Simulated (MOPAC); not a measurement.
SnHClO: saddle-point search

- system: SnHClO
- method: PM7, closed shell, dispersion built in (MOPAC 23.2.5)

The geometry was optimised with PM7.

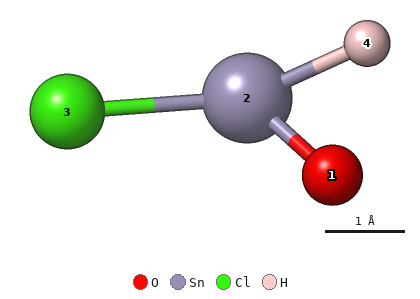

Figure 1. The input geometry (ball-and-stick view, seen at a tilt; atoms are numbered from 1 in the order of the input). Sticks mark near contacts. Bond lengths as drawn: Cl–Sn 2.33 Å, H–Sn 1.81 Å and O–Sn 1.78 Å.

Summary:

- outcome: converged
- heat of formation: 43.53 kcal/mol
- basis functions: 18
- largest force: 0.002 eV/Å
- HOMO: −9.02 eV
- LUMO: −1.82 eV
- dipole moment: 4.50 D
- hardware: 1 thread of AMD EPYC (Zen 4), 64 GiB of memory available, shared host
- wall time: 3.9 s
- peak memory: 0.11 GiB

Notes:

MOPAC's energies along a path are heats of formation.

Input file (job.mop):
```
PM7 GNORM=0.1 TS CYCLES=150 AUX(PRECISION=9) THREADS=1
ClHOSn ts

O     -0.938808 1     0.299161 1     0.215081 1
Sn     0.112761 1    -1.071571 1     0.632809 1
Cl     2.417789 1    -0.759137 1     0.717839 1
H     -1.451610 1    -0.801063 1     1.508996 1
```

Run as:
```bash
mopac job.mop
```

What the program printed:
```
MOPAC v23.2.5
PM7 CALCULATION RESULTS

 *  PM7        - The PM7 Hamiltonian to be used
 *  TS         - USE EF ROUTINE FOR TS SEARCH
 *  THREADS=1  - MULTI-THREADING NOT USED
 *  CYCLES=    - DO A MAXIMUM OF 150 STEPS
 *  GNORM      - EXIT WHEN GRADIENT NORM DROPS BELOW 0.100
 *  AUX        - OUTPUT AUXILIARY INFORMATION
PM7 GNORM=0.1 TS CYCLES=150 AUX(PRECISION=9) THREADS=1
 ClHOSn ts

   ATOM   CHEMICAL          X               Y               Z
  NUMBER   SYMBOL      (ANGSTROMS)     (ANGSTROMS)     (ANGSTROMS)

     1       O         -0.93880800  *   0.29916100  *   0.21508100  *
     2      Sn          0.11276100  *  -1.07157100  *   0.63280900  *
     3      Cl          2.41778900  *  -0.75913700  *   0.71783900  *
     4       H         -1.45161000  *  -0.80106300  *   1.50899600  *

          CARTESIAN COORDINATES

    NO.       ATOM           X           Y           Z

     1         O         -0.9388      0.2992      0.2151
     2        Sn          0.1128     -1.0716      0.6328
     3        Cl          2.4178     -0.7591      0.7178
     4         H         -1.4516     -0.8011      1.5090

           Empirical Formula: H O Sn Cl  =     4 atoms

      MOLECULAR POINT GROUP   :   C1

      RHF CALCULATION, NO. OF DOUBLY OCCUPIED LEVELS = 9

          Transition state refinement using EF

 ALL CONVERGERS ARE NOW FORCED ON
 SHIFT=10, PULAY ON, CAMP-KING ON
 AND ITERATION COUNTER RESET

          HESSIAN CALCULATED NUMERICALLY

 ALL CONVERGERS ARE NOW FORCED ON
 SHIFT=10, PULAY ON, CAMP-KING ON
 AND ITERATION COUNTER RESET

 ALL CONVERGERS ARE NOW FORCED ON
 SHIFT=10, PULAY ON, CAMP-KING ON
 AND ITERATION COUNTER RESET

 ALL CONVERGERS ARE NOW FORCED ON
 SHIFT=10, PULAY ON, CAMP-KING ON
 AND ITERATION COUNTER RESET

 ALL CONVERGERS ARE NOW FORCED ON
 SHIFT=10, PULAY ON, CAMP-KING ON
 AND ITERATION COUNTER RESET

 ALL CONVERGERS ARE NOW FORCED ON
 SHIFT=10, PULAY ON, CAMP-KING ON
 AND ITERATION COUNTER RESET

 ALL CONVERGERS ARE NOW FORCED ON
 SHIFT=10, PULAY ON, CAMP-KING ON
 AND ITERATION COUNTER RESET

 ALL CONVERGERS ARE NOW FORCED ON
 SHIFT=10, PULAY ON, CAMP-KING ON
 AND ITERATION COUNTER RESET

 ALL CONVERGERS ARE NOW FORCED ON
 SHIFT=10, PULAY ON, CAMP-KING ON
 AND ITERATION COUNTER RESET

 ALL CONVERGERS ARE NOW FORCED ON
 SHIFT=10, PULAY ON, CAMP-KING ON
 AND ITERATION COUNTER RESET

 ALL CONVERGERS ARE NOW FORCED ON
 SHIFT=10, PULAY ON, CAMP-KING ON
 AND ITERATION COUNTER RESET

 ALL CONVERGERS ARE NOW FORCED ON
 SHIFT=10, PULAY ON, CAMP-KING ON
 AND ITERATION COUNTER RESET

 ALL CONVERGERS ARE NOW FORCED ON
 SHIFT=10, PULAY ON, CAMP-KING ON
 AND ITERATION COUNTER RESET

 CYCLE:     1 TIME:   1.730 TIME LEFT:  2.00D  GRAD.:    30.192 HEAT:  44.09763

 ALL CONVERGERS ARE NOW FORCED ON
 SHIFT=10, PULAY ON, CAMP-KING ON
 AND ITERATION COUNTER RESET

 CYCLE:     2 TIME:   0.137 TIME LEFT:  2.00D  GRAD.:     5.722 HEAT:  44.45191

 ALL CONVERGERS ARE NOW FORCED ON
 SHIFT=10, PULAY ON, CAMP-KING ON
 AND ITERATION COUNTER RESET

 CYCLE:     3 TIME:   0.133 TIME LEFT:  2.00D  GRAD.:     9.773 HEAT:  44.04747

 ALL CONVERGERS ARE NOW FORCED ON
 SHIFT=10, PULAY ON, CAMP-KING ON
 AND ITERATION COUNTER RESET

 CYCLE:     4 TIME:   0.137 TIME LEFT:  2.00D  GRAD.:    11.989 HEAT:  43.79959

 ALL CONVERGERS ARE NOW FORCED ON
 SHIFT=10, PULAY ON, CAMP-KING ON
 AND ITERATION COUNTER RESET

 CYCLE:     5 TIME:   0.133 TIME LEFT:  2.00D  GRAD.:     3.269 HEAT:  43.67554

 ALL CONVERGERS ARE NOW FORCED ON
 SHIFT=10, PULAY ON, CAMP-KING ON
 AND ITERATION COUNTER RESET

 CYCLE:     6 TIME:   0.133 TIME LEFT:  2.00D  GRAD.:     3.928 HEAT:  43.63473

 ALL CONVERGERS ARE NOW FORCED ON
 SHIFT=10, PULAY ON, CAMP-KING ON
 AND ITERATION COUNTER RESET

 CYCLE:     7 TIME:   0.137 TIME LEFT:  2.00D  GRAD.:     2.628 HEAT:  43.58751

 ALL CONVERGERS ARE NOW FORCED ON
 SHIFT=10, PULAY ON, CAMP-KING ON
 AND ITERATION COUNTER RESET

 CYCLE:     8 TIME:   0.133 TIME LEFT:  2.00D  GRAD.:     2.099 HEAT:  43.55358

 ALL CONVERGERS ARE NOW FORCED ON
 SHIFT=10, PULAY ON, CAMP-KING ON
 AND ITERATION COUNTER RESET

 CYCLE:     9 TIME:   0.137 TIME LEFT:  2.00D  GRAD.:     2.148 HEAT:  43.53549

 ALL CONVERGERS ARE NOW FORCED ON
 SHIFT=10, PULAY ON, CAMP-KING ON
 AND ITERATION COUNTER RESET

 CYCLE:    10 TIME:   0.137 TIME LEFT:  2.00D  GRAD.:     0.603 HEAT:  43.53467

 ALL CONVERGERS ARE NOW FORCED ON
 SHIFT=10, PULAY ON, CAMP-KING ON
 AND ITERATION COUNTER RESET

 ALL CONVERGERS ARE NOW FORCED ON
 SHIFT=10, PULAY ON, CAMP-KING ON
 AND ITERATION COUNTER RESET

 CYCLE:    11 TIME:   0.270 TIME LEFT:  2.00D  GRAD.:     1.567 HEAT:  43.53601

 ALL CONVERGERS ARE NOW FORCED ON
 SHIFT=10, PULAY ON, CAMP-KING ON
 AND ITERATION COUNTER RESET

 CYCLE:    12 TIME:   0.133 TIME LEFT:  2.00D  GRAD.:     0.181 HEAT:  43.53409

 ALL CONVERGERS ARE NOW FORCED ON
 SHIFT=10, PULAY ON, CAMP-KING ON
 AND ITERATION COUNTER RESET

 CYCLE:    13 TIME:   0.137 TIME LEFT:  2.00D  GRAD.:     0.072 HEAT:  43.53403

     GRADIENT =  0.07193 IS LESS THAN CUTOFF =  0.10000

 -------------------------------------------------------------------------------
 PM7 GNORM=0.1 TS CYCLES=150 AUX(PRECISION=9) THREADS=1
 ClHOSn ts

     GEOMETRY OPTIMISED USING EIGENVECTOR FOLLOWING (TS).
     SCF FIELD WAS ACHIEVED

                              PM7 CALCULATION

          FINAL HEAT OF FORMATION =         43.53403 KCAL/MOL =     182.14638 KJ/MOL

          COSMO AREA              =        108.37 SQUARE ANGSTROMS
          COSMO VOLUME            =         97.41 CUBIC ANGSTROMS

          GRADIENT NORM           =          0.07193          =       0.03596 PER ATOM
          IONIZATION POTENTIAL    =          9.018000 EV
          HOMO LUMO ENERGIES (EV) =         -9.018 -1.824
          NO. OF FILLED LEVELS    =          9
          MOLECULAR WEIGHT        =        171.1503         POINT GROUP:  Cs

          MOLECULAR DIMENSIONS (Angstroms)

            Atom       Atom       Distance
            H     4   Cl     3     4.14430
            O     1   Cl     3     1.57171
            O     1   Sn     2     0.00067

          SCF CALCULATIONS        =         27

          WALL-CLOCK TIME         =      3.492 SECONDS
          COMPUTATION TIME        =      3.453 SECONDS

   ATOM   CHEMICAL          X               Y               Z
  NUMBER   SYMBOL      (ANGSTROMS)     (ANGSTROMS)     (ANGSTROMS)

     1       O         -0.93346161  *   0.29284571  *   0.19563830  *
     2      Sn          0.11660792  *  -1.00221251  *   0.74956665  *
     3      Cl          2.44408650  *  -0.80955127  *   0.62274806  *
     4       H         -1.67062373  *  -1.22955990  *   0.88341053  *

                             CARTESIAN COORDINATES

   1    O       -0.933461605     0.292845707     0.195638300
   2   Sn        0.116607922    -1.002212514     0.749566645
   3   Cl        2.444086502    -0.809551271     0.622748064
   4    H       -1.670623734    -1.229559901     0.883410533

           Empirical Formula: H O Sn Cl  =     4 atoms

      MOLECULAR POINT GROUP   :   Cs

                  EIGENVALUES
 -25.62023 -24.56767 -14.69897 -12.88353 -11.93485 -11.67534 -11.07241 -10.71334
  -9.01800  -1.82442   0.83345   2.14780   4.47135  71.53195  71.74587  71.88996
  72.56788  72.57494

              NET ATOMIC CHARGES AND DIPOLE CONTRIBUTIONS

  ATOM NO.   TYPE          CHARGE      No. of ELECS.   s-Pop       p-Pop       d-Pop
    1          O          -1.003165        7.0032     1.85522     5.14795
    2         Sn           1.038251        2.9617     1.23965     1.72210
    3         Cl          -0.428117        7.4281     1.99007     5.43685     0.00120
    4          H           0.393031        0.6070     0.60697
 DIPOLE           X         Y         Z       TOTAL
 POINT-CHG.    -3.100    -7.065     3.183     8.346
 HYBRID         1.331     3.295    -1.483     3.851
 SUM           -1.770    -3.770     1.699     4.498

          ATOMIC ORBITAL ELECTRON POPULATIONS

     Atom    s        px        py        pz      x^2-y^2     xz        z^2       yz        xy
    1  O   1.85522   1.73087   1.65045   1.76663
    2 Sn   1.23965   0.68650   0.70350   0.33209
    3 Cl   1.99007   1.49238   1.97686   1.96761   0.00024   0.00034   0.00008   0.00001   0.00053
    4  H   0.60697

 *                    *
 * JOB ENDED NORMALLY *
 *                    *

 TOTAL JOB TIME:             3.50 SECONDS

 == MOPAC DONE ==
```

Trajectory as extended XYZ (Å, eV, eV/Å), 13 frames, from step=0 to step=12:
```
4
Properties=species:S:1:pos:R:3:forces:R:3 step=0 energy=1.91225
O    -0.9388    0.2992    0.2151   -0.2196  -0.3407   0.6579
Sn    0.1128   -1.0716    0.6328    0.2990  -0.4346   0.0242
Cl    2.4178   -0.7591    0.7178    0.1660   0.1389  -0.1249
H    -1.4516   -0.8011    1.5100   -0.2454   0.6364  -0.5571
4
Properties=species:S:1:pos:R:3:forces:R:3 step=1 energy=1.92762
O    -0.9182    0.3018    0.2068   -0.0050  -0.0344   0.0717
Sn    0.1063   -1.0649    0.6452    0.0213  -0.0100   0.1532
Cl    2.4221   -0.7595    0.7066    0.0257   0.0069  -0.0807
H    -1.4890   -0.8819    1.4746   -0.0421   0.0374  -0.1442
4
Properties=species:S:1:pos:R:3:forces:R:3 step=2 energy=1.91008
O    -0.9293    0.2961    0.2021    0.0308  -0.0010  -0.0002
Sn    0.1119   -1.0428    0.6702   -0.2536   0.0369   0.1992
Cl    2.4349   -0.7778    0.6861    0.0046  -0.0025  -0.0508
H    -1.5819   -0.9905    1.3430    0.2182  -0.0334  -0.1482
4
Properties=species:S:1:pos:R:3:forces:R:3 step=3 energy=1.89933
O    -0.9184    0.3006    0.1978    0.0567  -0.0225  -0.0117
Sn    0.1119   -1.0335    0.6984   -0.3510   0.1112   0.1196
Cl    2.4386   -0.7829    0.6622   -0.0265  -0.0310  -0.0168
H    -1.6464   -1.0789    1.1965    0.3208  -0.0577  -0.0910
4
Properties=species:S:1:pos:R:3:forces:R:3 step=4 energy=1.89395
O    -0.9123    0.3019    0.1974    0.0060   0.0037  -0.0138
Sn    0.1106   -1.0327    0.7077   -0.0588   0.0766   0.0425
Cl    2.4366   -0.7825    0.6544   -0.0158  -0.0342  -0.0089
H    -1.6451   -1.0957    1.1426    0.0686  -0.0462  -0.0198
4
Properties=species:S:1:pos:R:3:forces:R:3 step=5 energy=1.89218
O    -0.9222    0.2977    0.1981   -0.0246   0.0020   0.0004
Sn    0.1133   -1.0242    0.7144   -0.0841   0.0095   0.0613
Cl    2.4404   -0.7905    0.6496   -0.0114  -0.0164  -0.0120
H    -1.6582   -1.1227    1.0962    0.1201   0.0049  -0.0497
4
Properties=species:S:1:pos:R:3:forces:R:3 step=6 energy=1.89013
O    -0.9320    0.2941    0.1985   -0.0273  -0.0093   0.0098
Sn    0.1157   -1.0161    0.7213   -0.0374  -0.0207   0.0494
Cl    2.4433   -0.7984    0.6448   -0.0030  -0.0009  -0.0141
H    -1.6617   -1.1495    1.0479    0.0677   0.0310  -0.0451
4
Properties=species:S:1:pos:R:3:forces:R:3 step=7 energy=1.88866
O    -0.9391    0.2918    0.1978    0.0182  -0.0061   0.0024
Sn    0.1173   -1.0069    0.7323   -0.0661   0.0014   0.0232
Cl    2.4458   -0.8068    0.6367   -0.0033   0.0033  -0.0096
H    -1.6664   -1.1905    0.9796    0.0512   0.0014  -0.0160
4
Properties=species:S:1:pos:R:3:forces:R:3 step=8 energy=1.88788
O    -0.9339    0.2932    0.1960    0.0300   0.0074  -0.0045
Sn    0.1166   -1.0043    0.7435   -0.0681   0.0247  -0.0017
Cl    2.4444   -0.8081    0.6276   -0.0025  -0.0054  -0.0006
H    -1.6706   -1.2179    0.9195    0.0406  -0.0267   0.0068
4
Properties=species:S:1:pos:R:3:forces:R:3 step=9 energy=1.88784
O    -0.9306    0.2940    0.1953    0.0061   0.0040  -0.0015
Sn    0.1160   -1.0045    0.7476   -0.0110   0.0151  -0.0040
Cl    2.4434   -0.8073    0.6241   -0.0014  -0.0063   0.0015
H    -1.6710   -1.2229    0.8978    0.0064  -0.0128   0.0040
4
Properties=species:S:1:pos:R:3:forces:R:3 step=10 energy=1.88790
O    -0.9340    0.2922    0.1954   -0.0252  -0.0082   0.0041
Sn    0.1170   -0.9998    0.7546   -0.0106  -0.0317   0.0075
Cl    2.4444   -0.8114    0.6188   -0.0006   0.0047   0.0004
H    -1.6739   -1.2414    0.8529    0.0363   0.0352  -0.0120
4
Properties=species:S:1:pos:R:3:forces:R:3 step=11 energy=1.88782
O    -0.9328    0.2931    0.1955   -0.0027   0.0003   0.0006
Sn    0.1164   -1.0025    0.7497    0.0064   0.0001  -0.0007
Cl    2.4439   -0.8092    0.6226   -0.0009  -0.0013   0.0005
H    -1.6706   -1.2292    0.8831   -0.0029   0.0010  -0.0005
4
Properties=species:S:1:pos:R:3:forces:R:3 step=12 energy=1.88781
O    -0.9335    0.2928    0.1956   -0.0014   0.0000   0.0006
Sn    0.1166   -1.0022    0.7496    0.0005  -0.0014   0.0002
Cl    2.4441   -0.8096    0.6227   -0.0001  -0.0004   0.0001
H    -1.6706   -1.2296    0.8834    0.0010   0.0018  -0.0009
```

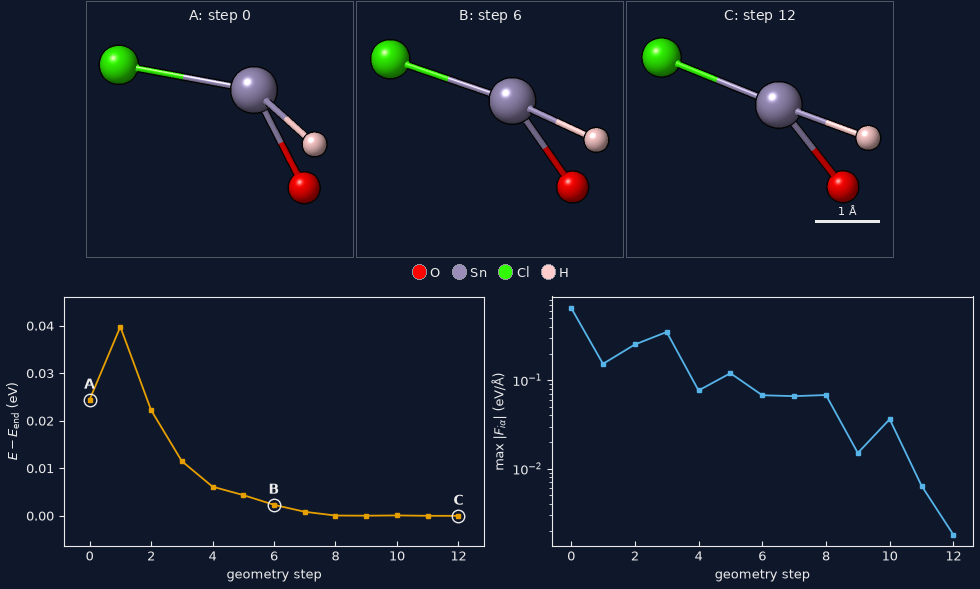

Figure 2. Frames of the saddle-point search (ball-and-stick view, seen at a tilt) above the curves, on which the letters mark them (steps are counted from 0).

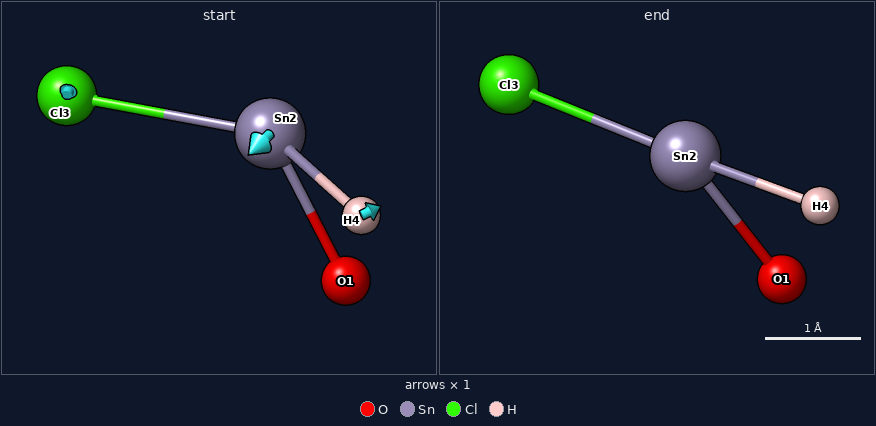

Figure 3. Before (left) and after (right) the saddle-point search, at one scale (ball-and-stick view, seen at a tilt). The teal arrows give the displacements, at true length. Sn2 moves most after the best rigid fit: 0.41 Å. Largest moves by element: Sn 0.41 Å, H 0.25 Å, Cl 0.20 Å, O 0.04 Å. Among the contacts that change: O1–Sn2 1.777 → 1.757 Å, Sn2–Cl3 2.328 → 2.339 Å, Sn2–H4 1.814 → 1.807 Å. Among the angles that change: Cl3–Sn2–H4 144.7° → 177.2°, O1–Sn2–H4 59.2° → 61.6°. After 12 geometry steps the energy has fallen by 0.024 eV. The largest force component goes from 0.66 to 0.0018 eV/Å. (Atoms are counted from 1 in the order of the input.)

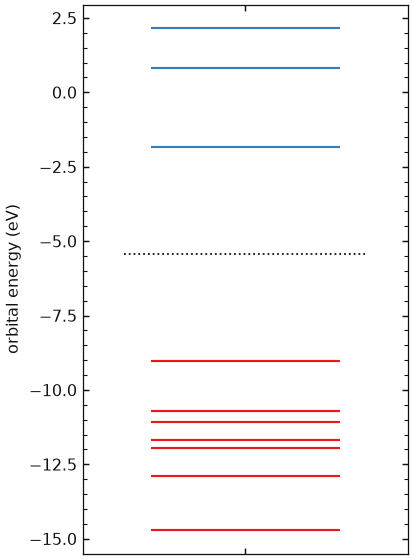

Figure 4. Orbital energies near the frontier; the dotted line parts filled from empty levels, and levels within 0.02 eV of each other stand side by side. Highest filled −9.02 eV, lowest empty −1.82 eV, 7.20 eV apart.
